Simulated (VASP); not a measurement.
# WS₂ and WSe₂ side by side

WS₂ and WSe₂ in single layers of one structure, both calculated in VASP with the PBE functional and spin–orbit coupling. They differ in one element alone, S and Se, which stand in one column of the periodic table. Each panel has its zero at its own valence-band top.

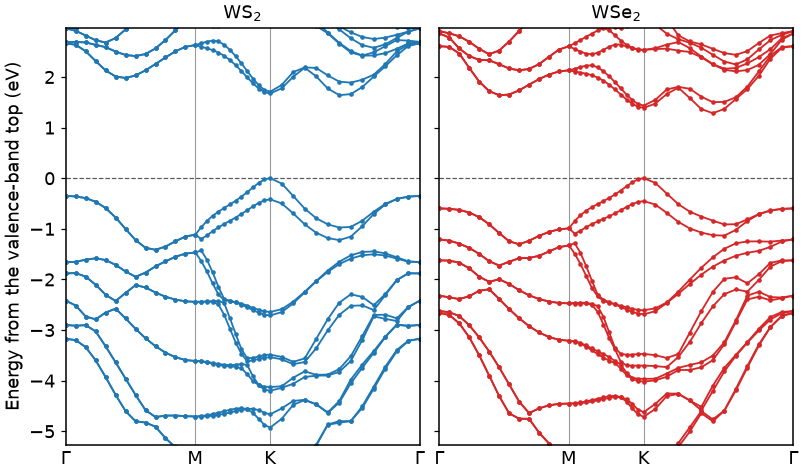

| compound | a (Å) | gap on the path (eV) | kind | valence top | conduction bottom |
| --- | --- | --- | --- | --- | --- |
| WS₂ | 3.15 | 1.64 | indirect | K | between K and Γ (about 46 % of the way from K) |
| WSe₂ | 3.28 | 1.28 | indirect | K | between K and Γ (about 46 % of the way from K) |

From WS₂ to WSe₂ the gap falls, from 1.64 to 1.28 eV. Both gaps are indirect on this path. Spin–orbit coupling is included.

Measured cost of the runs behind these results (VASP, SCF and bands, PBE+D3(BJ), spin-orbit, 3 atoms, k-mesh 12×12×1, cutoff 350 eV), all on 4 MPI ranks of Intel Xeon 6975P-C (Granite Rapids), shared host:

| formula | wall time |
| --- | --- |
| WS2 | 54 s |
| WSe2 | 50 s |
